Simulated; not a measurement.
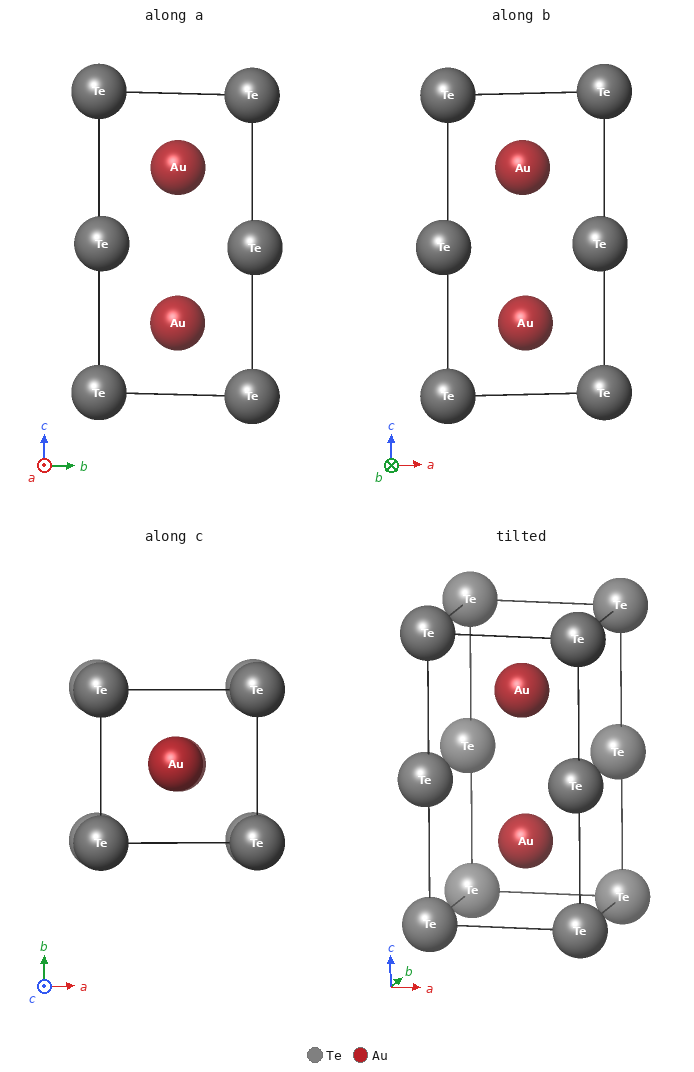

Structure drawing (spheres-only), viewed along the a axis, along the b axis, along the c axis and slightly off an axis. Lines trace the edges of the unit cell.

Lattice parameters: a = 3.6690 Å, b = 3.5926 Å, c = 7.0626 Å, α = 91.465°, β = 88.632°, γ = 89.879°.

Question: Write the structure as a CIF in P1 with every atom of the cell, with free fractional coordinates to two decimals.

Answer:
```cif
data_structure
_symmetry_space_group_name_H-M 'P 1'
_symmetry_Int_Tables_number 1
_cell_length_a 3.6690
_cell_length_b 3.5926
_cell_length_c 7.0626
_cell_angle_alpha 91.465
_cell_angle_beta 88.632
_cell_angle_gamma 89.879
_cell_volume 93.04
loop_
_atom_site_label
_atom_site_type_symbol
_atom_site_fract_x
_atom_site_fract_y
_atom_site_fract_z
_atom_site_occupancy
Te1 Te 0.00 0.00 0.00 1
Te2 Te 0.97 0.02 0.49 1
Au1 Au 0.50 0.51 0.24 1
Au2 Au 0.48 0.52 0.75 1
```

The initial geometry was a structure type filled with these elements by a generator (whether the compound takes this form wasn't checked). Earlier steps of the study may have refined or changed the cell and positions. It was set up as input for a calculation with the program.

Timing: the PBE cell relaxation behind this (4 atoms in its input) was stopped at its time limit after 5.4 min of wall time on one thread of Intel Xeon Platinum 8259CL (Skylake/Cascade Lake), with a peak memory of 0.54 GiB. The host was shared, so the time is rough. The program was a development build.
